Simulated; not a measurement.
## Electronic structure of C$_{4}$H$_{3}$FS (SMILES Fc1ccsc1) in real space

The calculation's input:

```
crystal:
  periodic: [false, false, false]
  atoms:
    - {symbol: F, position_ang: [0.990819, 0.484913, 1.974272]}
    - {symbol: C, position_ang: [0.335929, 0.295018, 0.829570]}
    - {symbol: C, position_ang: [0.665363, -0.756746, -0.053454]}
    - {symbol: C, position_ang: [-0.143932, -0.740779, -1.149167]}
    - {symbol: S, position_ang: [-1.274134, 0.533534, -1.088265]}
    - {symbol: C, position_ang: [-0.691352, 1.084622, 0.416633]}
    - {symbol: H, position_ang: [1.455564, -1.471533, 0.127577]}
    - {symbol: H, position_ang: [-0.133638, -1.414619, -1.991682]}
    - {symbol: H, position_ang: [-1.116219, 1.939288, 0.917316]}
basis:
  gaussian: {orbitals: def2-TZVPP}
hamiltonian: {xc: pbe0, dispersion: d4}
output: {orbitals: {seedname: orbitals}}
```

Run with:

```sh
dft run in.yaml --threads 2 --pin off --events-out ev --progress --plain --max-ram 31744MiB --backend cpu
```

Geometry: PBE0-D4/def2-TZVP.

Level of theory: RKS PBE0-D4/def2-TZVPP.

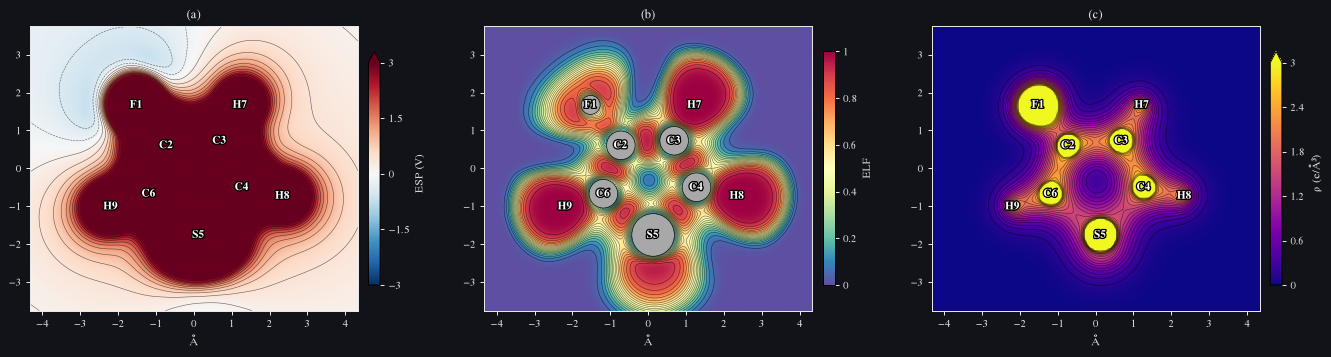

Figure 1. (a) electrostatic potential; (b) ELF; (c) total electron density on the molecular plane. Grey discs cover the atomic cores in the ELF map.

Question: Interpret the plot.

Answer:
- The section cuts through F, C, S and H sites.
- C–F (1.33 Å): the density is about 2.4 e/Å³ at the midpoint; the ELF peaks at about 0.85 between the atoms: a polar covalent bond.
- C–C (1.36 Å): ρ is about 2.3 e/Å³ halfway; the ELF peaks at about 0.95 between the atoms (a covalent bond).
- C–S (1.70 Å): the density is about 1.5 e/Å³ at the midpoint; the ELF peaks at about 0.90 between the atoms: a covalent bond.
- C–H (1.08 Å): ρ at the midpoint is about 2.1 e/Å³; the ELF climbs to about 1 towards the hydrogen, as it does in any bond to H; a covalent bond by its length.
- C–C (1.41 Å): ρ at the midpoint is about 2.1 e/Å³; the ELF peaks at about 0.95 between the atoms: a covalent bond.
- The ELF also peaks beside S5 and F1, away from the bonds: lone-pair regions.
- In this plane, outside the dense part of the molecule, the potential is most negative (−0.7 V) near F1.

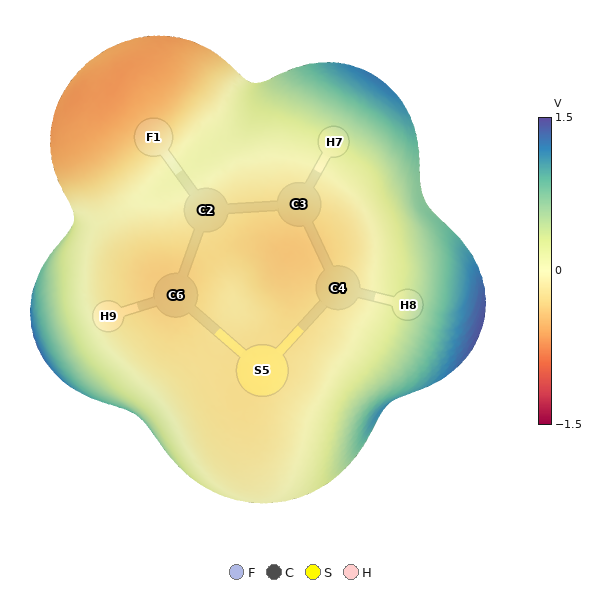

Figure 2. The electrostatic potential painted on the density surface at 0.002 e/bohr³, seen at a tilt; the colour scale runs from red (negative) to blue (positive).

Question: Describe the electrostatic potential map.

Answer: The most negative region (about −0.7 V, or −16 kcal/mol for a unit charge) lies over F1, the most positive (about +1.4 V, or +32 kcal/mol for a unit charge) over H8 and H9.

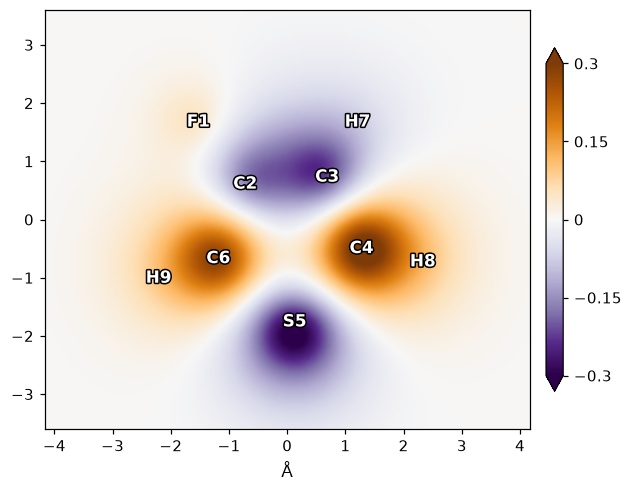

Figure 3. The LUMO on a plane 0.8 Å above the molecular plane (values in Å⁻³ᐟ²; the overall sign is arbitrary).

Question: What is the character of this orbital?

Answer: Its weight (Hirshfeld) is mainly on C4 (about 25 %), S5 (about 25 %), C6 (about 15 %), C3 (about 15 %) and C2 (about 10 %); it changes sign across the molecular plane (π type); π-bonding across C2–C3; π-antibonding (a node) across C2–C6, C3–C4, C4–S5 and S5–C6. Its energy is −0.58 eV.

The PBE0-D4/def2-TZVPP single point behind this (9 atoms in its input) took 3.9 s of wall time on 2 threads of AMD EPYC 7R13. The host was shared, and the program was a development build.
